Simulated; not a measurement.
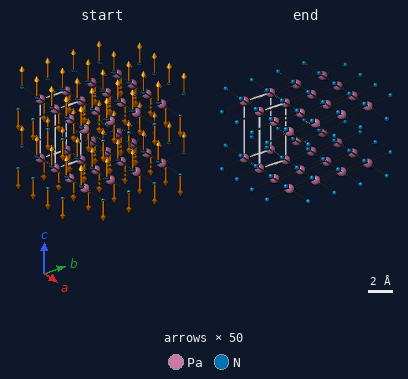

The structure of solid PaN2 (built on the CdI2 type) (coarse preliminary run) before (left) and after (right) a relaxation, at one scale. The orange arrows give the displacements (the part carried along by the change of the cell is left out), magnified 50 times.

Style: ball-and-stick. Shown: the cell of the calculation, repeated 3 × 3 × 1 with one cell outlined, slightly off an axis.

Case: volume 19.338 Å^3/atom.

Method: DFT LDA, scalar-relativistic, plane waves, PAW. Set-up: plane-wave cutoff 420 eV; k-point mesh 6 × 6 × 4; occupations gaussian; smearing width 0.05 eV; collinear spin; cell relaxed at fixed volume; force threshold 0.04 eV/Å; at most 40 steps.

What changed between the two?

The largest moves relative to the cell, 0.040 Å, are those of N atoms. Pa stays in place. The drawn cell changes at constant volume: a = b 3.554 → 3.616 Å (+1.7 %), c 5.302 → 5.123 Å (−3.4 %). Among the contacts that change: Pa–Pa 3.554 → 3.616 Å, N–Pa 2.190 → 2.228 Å. The space group stays P-3m1 (No. 164). After 3 accepted moves (4 points after the start) the energy has fallen by 24.2 meV per atom. Largest force component: 0.47 eV/Å at the start, 0.013 eV/Å at the end. Pressure: 7.13 GPa at the start and −0.60 GPa at the end. At 1 point the geometry stayed and the basis and grid were re-selected for the new cell (energy shift of 0.6 meV per atom at most each time). The program noted that the starting moments weren't kept. The run took about 40 core-seconds on a shared host.
